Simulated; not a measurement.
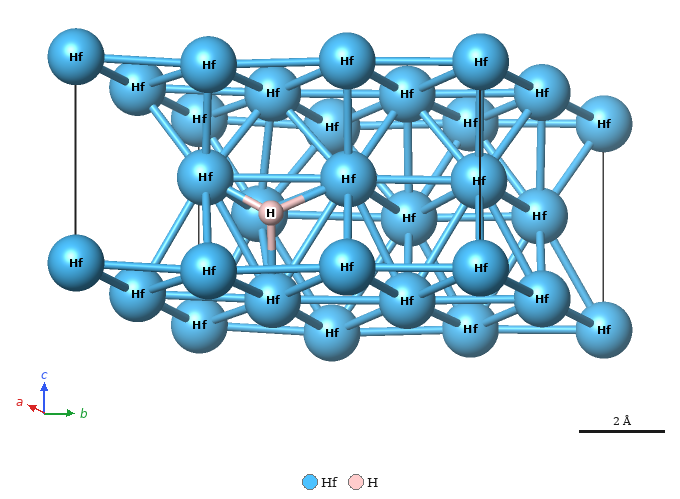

The input geometry (ball-and-stick view of the cell of the calculation, seen at an oblique angle).

# Hf12H: molecular dynamics (part 1 of 4)

Hf12H (defect cell, 13 atoms in the cell), computed with DFT PBEsol, scalar-relativistic, plane waves, PAW, no spin polarisation.

It belongs to a series of runs on one base structure; here: dynamics from the last frame of the run before.

### The input
```yaml
accuracy: low
crystal:
  lattice:
    - [6.4, 0.0, 0.0]
    - [-4.8, 8.313844, 0.0]
    - [0.0, 0.0, 5.0624]
  atoms:
    - { symbol: Hf, position: [0.01708953, 0.00666657, 0.0086315] }
    - { symbol: Hf, position: [0.17017507, 0.20216997, 0.50671232] }
    - { symbol: Hf, position: [0.01106607, 0.33222949, -0.02001894] }
    - { symbol: Hf, position: [0.1698497, 0.57148222, 0.49450206] }
    - { symbol: Hf, position: [-0.00047285, 0.67137173, 0.01020544] }
    - { symbol: Hf, position: [0.17789015, 0.89640502, 0.51116079] }
    - { symbol: Hf, position: [0.48647768, -0.00290245, 0.01896422] }
    - { symbol: Hf, position: [0.64727261, 0.21347667, 0.54005798] }
    - { symbol: Hf, position: [0.50504288, 0.33649867, -0.00649059] }
    - { symbol: Hf, position: [0.66409869, 0.57237364, 0.53694614] }
    - { symbol: Hf, position: [0.48611708, 0.66319167, 0.00274674] }
    - { symbol: Hf, position: [0.65487457, 0.89186251, 0.53786605] }
    - { symbol: H, position: [0.73262778, 0.40182382, 0.34647572] }
basis:
  ecutwfc: 420.0
kpoints:
  mp_grid: { grid: [2, 2, 2] }
hamiltonian:
  xc: pbesol
scf:
  occupations: { method: fermi_dirac, width: 0.1 }
  lower_state_search: "off"
md:
  timestep: 0.5
  n_steps: 300
  ensemble: nvt_langevin
  temperature: 840.0
  initial_velocities: maxwell_boltzmann
  seed: 907606
  friction: 0.01
```

Command:
```bash
dft run input.yaml --threads 4 --pin off --max-ram 10240MiB --backend cpu --events-out ev --progress --plain --runs-dir out
```

### Log
```
Warning: md: disabling space-group detection — thermal motion breaks the input geometry's symmetry, so no spatial operation reduces the k-mesh or symmetrises the density; time reversal is kept, so that k and −k are solved as one point where they differ and the mesh holds both, and exact exchange and, on two spinor components, a DFT+U term hold to it where the run has them: on two components no moment then forms, and a state that bears one, which a typed moment (crystal.atoms[].spin; refused beside efield: under a hybrid functional) reaches, can lie lower, under hf by electronvolts; crystal.symmetry.detect: false (a key that needs symmetry detection or time reversal refuses this as the deck is read) with time_reversal: false beside it drops time reversal too
Engine: dft, x86_64-unknown-linux-gnu
Pseudopotentials: kind: paw
Pseudopotential: Hf, paw, valence charge 26, recommended cutoff 420 eV (normal), Hf.paw
Pseudopotential: H, paw, valence charge 1, recommended cutoff 420 eV (normal), H.paw
Functional definition: PBEsol
  exchange = pbesol_x
  correlation = pbesol_c
Crystal: 13 atoms, lattice volume = 269.363 Å³
Basis set: ecut = 420 eV, 5259 PW (Γ), exchange–correlation on 90×144×72 points (8 copies of the dense FFT grid, shifted against one another)
Bands: 188, of which v1, the nominal top of the filled ones, is band 157 counted from 1 (156 counted from 0)
Symmetry: 1 space group operations
k-points: 8
Non-local potential: Hf, projectors of the file, l = 0: 3, l = 1: 2, l = 2: 2, l = 3: 3
Non-local potential: H, projectors of the file, l = 0: 2, l = 1: 1
PAW form: soft (Blöchl's): semilocal exchange-correlation on the pseudo side does not see the compensation charge
PAW frozen core: Hf, regenerated for the run's functional, and the local potential with it (the file was generated under x = pbe(κ = 0.804, μ = 0.2195149727645171), c = pbe(β = 0.06672455060314922))
PAW one-centre angular grid: Hf, 590 points (default); XC on 64 Gauss nodes
PAW one-centre angular grid: H, 110 points (default); XC on 64 Gauss nodes
Initial density: superposition of atomic densities (neutral atoms: chi_scale 0, normalization atom), corrected by the library's trained network
Initial wavefunctions: pseudopotential atomic-orbital guess
Functional: x = pbesol(κ = 0.804, μ = 0.12345679012345678), c = pbesol(β = 0.046)
SCF iter   1: F=—  HF=-187191.058656 eV  |F-HF|=—  |Δ(HF+E_count)|=         —  Δρ=5.80e-3  dr2=2.18e-1  ethr=1.77e-3  ⟨swp⟩=4.8  Hψ=4354  notcnv=0  defer=20
preconditioner: auto → Kerker (q_TF=auto, 2.797 Å⁻¹)  [metal: Δε(μ)=0.036 eV  Ē_g=17.059 eV  σ=0.100 eV  W_gap=0.09  n_scr=100 (ndim 8)  ℏωp=38.5 eV  f_vac=0.000  D(μ)=11.42/eV (n_scr^D=100)]
SCF iter   2: F=—  HF=-187191.043373 eV  |F-HF|=—  |Δ(HF+E_count)|=   1.53e-2  Δρ=3.43e-3  dr2=5.73e-2  ethr=6.97e-5  ⟨swp⟩=1.0  Hψ=1736  notcnv=0  defer=25
SCF iter   3: F=—  HF=-187191.038356 eV  |F-HF|=—  |Δ(HF+E_count)|=   5.02e-3  Δρ=1.05e-3  dr2=5.46e-3  ethr=1.83e-5  ⟨swp⟩=2.0  Hψ=2340  notcnv=0  defer=25
SCF iter   4: F=—  HF=-187191.035066 eV  |F-HF|=—  |Δ(HF+E_count)|=   3.29e-3  Δρ=5.55e-4  dr2=1.78e-3  ethr=1.75e-6  ⟨swp⟩=2.0  Hψ=2737  notcnv=0  defer=25
SCF iter   5: F=—  HF=-187191.034675 eV  |F-HF|=—  |Δ(HF+E_count)|=   3.92e-4  Δρ=1.53e-4  dr2=1.02e-4  ethr=5.68e-7  ⟨swp⟩=2.0  Hψ=2198  notcnv=0  defer=25
SCF iter   6: F=—  HF=-187191.034648 eV  |F-HF|=—  |Δ(HF+E_count)|=   2.64e-5  Δρ=6.50e-5  dr2=1.43e-5  ethr=3.25e-8  ⟨swp⟩=2.0  Hψ=2736  notcnv=0  defer=25
SCF iter   7: F=—  HF=-187191.034584 eV  |F-HF|=—  |Δ(HF+E_count)|=   6.37e-5  Δρ=4.03e-5  dr2=3.85e-6  ethr=4.56e-9  ⟨swp⟩=2.0  Hψ=2731  notcnv=0  defer=25
SCF iter   8: F=—  HF=-187191.034583 eV  |F-HF|=—  |Δ(HF+E_count)|=   1.14e-6  Δρ=7.53e-6  dr2=2.87e-7  ethr=1.23e-9  ⟨swp⟩=2.0  Hψ=2716  notcnv=0  defer=25
SCF iter   9: F=—  HF=-187191.034583 eV  |F-HF|=—  |Δ(HF+E_count)|=   3.81e-8  Δρ=4.97e-6  dr2=1.21e-7  ethr=9.18e-11  ⟨swp⟩=2.0  Hψ=2734  notcnv=0  defer=25
SCF iter  10: F=—  HF=-187191.034583 eV  |F-HF|=—  |Δ(HF+E_count)|=   4.94e-8  Δρ=2.31e-6  dr2=1.85e-8  ethr=3.85e-11  ⟨swp⟩=2.0  Hψ=2736  notcnv=0  defer=25
SCF iter  11: F=-187191.034583 eV  HF=-187191.034583 eV  |F-HF|=2.39e-9  |Δ(HF+E_count)|=   1.04e-8  Δρ=7.19e-7  dr2=1.76e-9  ethr=4.15e-12  ⟨swp⟩=5.4  Hψ=6329  notcnv=0
SCF 1 converged in 11 iterations: F = -187191.034583 eV  dr2 = 1.76e-9
  greatest PAW one-centre occupation: 0.998 electrons in one spin orbital (limit 2), on the Hf atom at site 2 (counted from 0), in its partial waves of l = 3
md step     0: t =     0.00 fs  T =   775.4 K  F+E_penalty+E_count = -187191.03458327 eV  E_kin = 1.302941 eV  (11 SCF iters)
Initial density: handed on by an earlier stage of this run
Initial wavefunctions: those handed on with the density
iter 1 solved again at ethr=5.11e-7 eV; its pass at ethr=3.10e-3 eV (dr2=1.60e-3 eV) is discarded
SCF iter   1: F=—  HF=-187191.056938 eV  |F-HF|=—  |Δ(HF+E_count)|=         —  Δρ=5.79e-4  dr2=1.63e-3  ethr=5.11e-7  ⟨swp⟩=3.0  Hψ=5464  notcnv=0
preconditioner: auto → Kerker (q_TF=auto, 2.797 Å⁻¹)  [metal: Δε(μ)=0.013 eV  Ē_g=17.078 eV  σ=0.100 eV  W_gap=0.03  n_scr=100 (ndim 8)  ℏωp=38.5 eV  f_vac=0.000  D(μ)=11.94/eV (n_scr^D=104)]
SCF iter   2: F=—  HF=-187191.056748 eV  |F-HF|=—  |Δ(HF+E_count)|=   1.90e-4  Δρ=3.31e-4  dr2=3.95e-4  ethr=5.11e-7  ⟨swp⟩=2.0  Hψ=1614  notcnv=0
SCF iter   3: F=—  HF=-187191.056677 eV  |F-HF|=—  |Δ(HF+E_count)|=   7.11e-5  Δρ=1.05e-4  dr2=5.48e-5  ethr=1.26e-7  ⟨swp⟩=2.0  Hψ=2672  notcnv=0
SCF iter   4: F=—  HF=-187191.056626 eV  |F-HF|=—  |Δ(HF+E_count)|=   5.12e-5  Δρ=5.08e-5  dr2=1.22e-5  ethr=1.75e-8  ⟨swp⟩=2.9  Hψ=2716  notcnv=0
SCF iter   5: F=—  HF=-187191.056564 eV  |F-HF|=—  |Δ(HF+E_count)|=   6.13e-5  Δρ=1.44e-5  dr2=6.89e-7  ethr=3.89e-9  ⟨swp⟩=2.0  Hψ=1802  notcnv=0
SCF iter   6: F=—  HF=-187191.056564 eV  |F-HF|=—  |Δ(HF+E_count)|=   1.29e-7  Δρ=4.76e-6  dr2=8.86e-8  ethr=2.20e-10  ⟨swp⟩=2.0  Hψ=2777  notcnv=0
SCF iter   7: F=—  HF=-187191.056564 eV  |F-HF|=—  |Δ(HF+E_count)|=   5.11e-8  Δρ=2.84e-6  dr2=3.53e-8  ethr=4.15e-12  ⟨swp⟩=6.1  Hψ=7467  notcnv=0
SCF iter   8: F=-187191.056564 eV  HF=-187191.056564 eV  |F-HF|=2.18e-9  |Δ(HF+E_count)|=   9.87e-9  Δρ=7.38e-7  dr2=2.85e-9  ethr=4.15e-12  ⟨swp⟩=3.9  Hψ=6565  notcnv=0
SCF 2 converged in 8 iterations: F = -187191.056564 eV  dr2 = 2.85e-9
md step     1: t =     0.50 fs  T =   767.9 K  F+E_penalty+E_count = -187191.05656422 eV  E_kin = 1.290289 eV  (8 SCF iters)
[... from here on the SCF iterations and repeated set-up lines of each step are left out, up to the last step ...]
md step     2: t =     1.00 fs  T =   770.1 K  F+E_penalty+E_count = -187191.07911410 eV  E_kin = 1.294033 eV  (8 SCF iters)
md step     3: t =     1.50 fs  T =   796.1 K  F+E_penalty+E_count = -187191.10165926 eV  E_kin = 1.337797 eV  (8 SCF iters)
md step     4: t =     2.00 fs  T =   780.2 K  F+E_penalty+E_count = -187191.12298105 eV  E_kin = 1.311022 eV  (8 SCF iters)
md step     5: t =     2.50 fs  T =   784.3 K  F+E_penalty+E_count = -187191.14157256 eV  E_kin = 1.317880 eV  (5 SCF iters)
md step     6: t =     3.00 fs  T =   797.9 K  F+E_penalty+E_count = -187191.15654834 eV  E_kin = 1.340774 eV  (6 SCF iters)
md step     7: t =     3.50 fs  T =   832.7 K  F+E_penalty+E_count = -187191.16925454 eV  E_kin = 1.399196 eV  (5 SCF iters)
md step     8: t =     4.00 fs  T =   862.9 K  F+E_penalty+E_count = -187191.18009333 eV  E_kin = 1.449953 eV  (5 SCF iters)
md step     9: t =     4.50 fs  T =   887.2 K  F+E_penalty+E_count = -187191.18885613 eV  E_kin = 1.490765 eV  (4 SCF iters)
md step    10: t =     5.00 fs  T =   882.0 K  F+E_penalty+E_count = -187191.19557982 eV  E_kin = 1.482129 eV  (8 SCF iters)
md step    11: t =     5.50 fs  T =   858.1 K  F+E_penalty+E_count = -187191.20073782 eV  E_kin = 1.441898 eV  (6 SCF iters)
md step    12: t =     6.00 fs  T =   885.3 K  F+E_penalty+E_count = -187191.20507484 eV  E_kin = 1.487624 eV  (5 SCF iters)
md step    13: t =     6.50 fs  T =   886.6 K  F+E_penalty+E_count = -187191.20926168 eV  E_kin = 1.489830 eV  (5 SCF iters)
md step    14: t =     7.00 fs  T =   889.3 K  F+E_penalty+E_count = -187191.21403299 eV  E_kin = 1.494390 eV  (4 SCF iters)
md step    15: t =     7.50 fs  T =   889.3 K  F+E_penalty+E_count = -187191.21948916 eV  E_kin = 1.494311 eV  (5 SCF iters)
md step    16: t =     8.00 fs  T =   896.1 K  F+E_penalty+E_count = -187191.22494170 eV  E_kin = 1.505803 eV  (5 SCF iters)
md step    17: t =     8.50 fs  T =   942.5 K  F+E_penalty+E_count = -187191.22904057 eV  E_kin = 1.583745 eV  (5 SCF iters)
md step    18: t =     9.00 fs  T =   937.1 K  F+E_penalty+E_count = -187191.23345739 eV  E_kin = 1.574613 eV  (5 SCF iters)
md step    19: t =     9.50 fs  T =   944.6 K  F+E_penalty+E_count = -187191.24023218 eV  E_kin = 1.587249 eV  (5 SCF iters)
md step    20: t =    10.00 fs  T =   953.9 K  F+E_penalty+E_count = -187191.24690635 eV  E_kin = 1.602896 eV  (8 SCF iters)
md step    21: t =    10.50 fs  T =   933.8 K  F+E_penalty+E_count = -187191.25207921 eV  E_kin = 1.569074 eV  (5 SCF iters)
md step    22: t =    11.00 fs  T =   891.5 K  F+E_penalty+E_count = -187191.25656384 eV  E_kin = 1.498125 eV  (6 SCF iters)
md step    23: t =    11.50 fs  T =   863.5 K  F+E_penalty+E_count = -187191.26015383 eV  E_kin = 1.450931 eV  (5 SCF iters)
md step    24: t =    12.00 fs  T =   854.7 K  F+E_penalty+E_count = -187191.26222701 eV  E_kin = 1.436200 eV  (5 SCF iters)
md step    25: t =    12.50 fs  T =   880.2 K  F+E_penalty+E_count = -187191.26283127 eV  E_kin = 1.479120 eV  (5 SCF iters)
md step    26: t =    13.00 fs  T =   869.9 K  F+E_penalty+E_count = -187191.26164249 eV  E_kin = 1.461722 eV  (5 SCF iters)
md step    27: t =    13.50 fs  T =   873.8 K  F+E_penalty+E_count = -187191.25819576 eV  E_kin = 1.468239 eV  (5 SCF iters)
md step    28: t =    14.00 fs  T =   852.3 K  F+E_penalty+E_count = -187191.25247186 eV  E_kin = 1.432157 eV  (5 SCF iters)
md step    29: t =    14.50 fs  T =   827.8 K  F+E_penalty+E_count = -187191.24467144 eV  E_kin = 1.391078 eV  (5 SCF iters)
md step    30: t =    15.00 fs  T =   827.7 K  F+E_penalty+E_count = -187191.23507791 eV  E_kin = 1.390774 eV  (8 SCF iters)
md step    31: t =    15.50 fs  T =   803.9 K  F+E_penalty+E_count = -187191.22374288 eV  E_kin = 1.350836 eV  (5 SCF iters)
md step    32: t =    16.00 fs  T =   797.5 K  F+E_penalty+E_count = -187191.21080096 eV  E_kin = 1.340125 eV  (5 SCF iters)
md step    33: t =    16.50 fs  T =   792.3 K  F+E_penalty+E_count = -187191.19637006 eV  E_kin = 1.331444 eV  (5 SCF iters)
md step    34: t =    17.00 fs  T =   754.0 K  F+E_penalty+E_count = -187191.18196482 eV  E_kin = 1.267034 eV  (5 SCF iters)
md step    35: t =    17.50 fs  T =   770.6 K  F+E_penalty+E_count = -187191.16816907 eV  E_kin = 1.294839 eV  (5 SCF iters)
md step    36: t =    18.00 fs  T =   739.2 K  F+E_penalty+E_count = -187191.15329033 eV  E_kin = 1.242158 eV  (5 SCF iters)
md step    37: t =    18.50 fs  T =   742.3 K  F+E_penalty+E_count = -187191.13788343 eV  E_kin = 1.247426 eV  (5 SCF iters)
md step    38: t =    19.00 fs  T =   731.1 K  F+E_penalty+E_count = -187191.12355489 eV  E_kin = 1.228533 eV  (5 SCF iters)
md step    39: t =    19.50 fs  T =   742.1 K  F+E_penalty+E_count = -187191.10904380 eV  E_kin = 1.247000 eV  (5 SCF iters)
md step    40: t =    20.00 fs  T =   767.3 K  F+E_penalty+E_count = -187191.09373043 eV  E_kin = 1.289406 eV  (8 SCF iters)
md step    41: t =    20.50 fs  T =   754.8 K  F+E_penalty+E_count = -187191.07848448 eV  E_kin = 1.268283 eV  (5 SCF iters)
md step    42: t =    21.00 fs  T =   755.6 K  F+E_penalty+E_count = -187191.06379466 eV  E_kin = 1.269616 eV  (5 SCF iters)
md step    43: t =    21.50 fs  T =   743.3 K  F+E_penalty+E_count = -187191.05081786 eV  E_kin = 1.249006 eV  (5 SCF iters)
md step    44: t =    22.00 fs  T =   717.7 K  F+E_penalty+E_count = -187191.03901883 eV  E_kin = 1.206029 eV  (5 SCF iters)
md step    45: t =    22.50 fs  T =   698.9 K  F+E_penalty+E_count = -187191.02760493 eV  E_kin = 1.174437 eV  (4 SCF iters)
md step    46: t =    23.00 fs  T =   675.7 K  F+E_penalty+E_count = -187191.01650392 eV  E_kin = 1.135425 eV  (5 SCF iters)
md step    47: t =    23.50 fs  T =   665.2 K  F+E_penalty+E_count = -187191.00609517 eV  E_kin = 1.117845 eV  (4 SCF iters)
md step    48: t =    24.00 fs  T =   634.1 K  F+E_penalty+E_count = -187190.99577040 eV  E_kin = 1.065529 eV  (5 SCF iters)
md step    49: t =    24.50 fs  T =   582.4 K  F+E_penalty+E_count = -187190.98482792 eV  E_kin = 0.978667 eV  (5 SCF iters)
md step    50: t =    25.00 fs  T =   585.9 K  F+E_penalty+E_count = -187190.97320436 eV  E_kin = 0.984516 eV  (8 SCF iters)
md step    51: t =    25.50 fs  T =   584.5 K  F+E_penalty+E_count = -187190.96041551 eV  E_kin = 0.982189 eV  (5 SCF iters)
md step    52: t =    26.00 fs  T =   584.3 K  F+E_penalty+E_count = -187190.94716853 eV  E_kin = 0.981834 eV  (5 SCF iters)
md step    53: t =    26.50 fs  T =   603.9 K  F+E_penalty+E_count = -187190.93431907 eV  E_kin = 1.014809 eV  (5 SCF iters)
md step    54: t =    27.00 fs  T =   626.5 K  F+E_penalty+E_count = -187190.92113641 eV  E_kin = 1.052739 eV  (5 SCF iters)
md step    55: t =    27.50 fs  T =   579.6 K  F+E_penalty+E_count = -187190.90739816 eV  E_kin = 0.973953 eV  (5 SCF iters)
md step    56: t =    28.00 fs  T =   566.4 K  F+E_penalty+E_count = -187190.89385877 eV  E_kin = 0.951821 eV  (5 SCF iters)
md step    57: t =    28.50 fs  T =   568.1 K  F+E_penalty+E_count = -187190.88003039 eV  E_kin = 0.954565 eV  (5 SCF iters)
md step    58: t =    29.00 fs  T =   544.5 K  F+E_penalty+E_count = -187190.86619086 eV  E_kin = 0.915005 eV  (4 SCF iters)
md step    59: t =    29.50 fs  T =   543.8 K  F+E_penalty+E_count = -187190.85261449 eV  E_kin = 0.913723 eV  (4 SCF iters)
md step    60: t =    30.00 fs  T =   562.7 K  F+E_penalty+E_count = -187190.84065666 eV  E_kin = 0.945475 eV  (8 SCF iters)
md step    61: t =    30.50 fs  T =   554.4 K  F+E_penalty+E_count = -187190.83187501 eV  E_kin = 0.931563 eV  (5 SCF iters)
md step    62: t =    31.00 fs  T =   561.0 K  F+E_penalty+E_count = -187190.82502028 eV  E_kin = 0.942659 eV  (5 SCF iters)
md step    63: t =    31.50 fs  T =   568.3 K  F+E_penalty+E_count = -187190.81860472 eV  E_kin = 0.954954 eV  (5 SCF iters)
md step    64: t =    32.00 fs  T =   526.2 K  F+E_penalty+E_count = -187190.81434110 eV  E_kin = 0.884237 eV  (5 SCF iters)
md step    65: t =    32.50 fs  T =   537.9 K  F+E_penalty+E_count = -187190.81434566 eV  E_kin = 0.903878 eV  (6 SCF iters)
md step    66: t =    33.00 fs  T =   525.5 K  F+E_penalty+E_count = -187190.81686465 eV  E_kin = 0.883005 eV  (4 SCF iters)
md step    67: t =    33.50 fs  T =   541.7 K  F+E_penalty+E_count = -187190.82129602 eV  E_kin = 0.910212 eV  (4 SCF iters)
md step    68: t =    34.00 fs  T =   571.1 K  F+E_penalty+E_count = -187190.82743390 eV  E_kin = 0.959608 eV  (5 SCF iters)
```

Time and hardware: the PBEsol dynamics run behind this (13 atoms in its input) needed 16 min of wall time on 4 threads of Intel Xeon Platinum 8559C (Emerald Rapids), with a peak memory of 1.7 GiB. The host was shared with other jobs. The program was a development build.
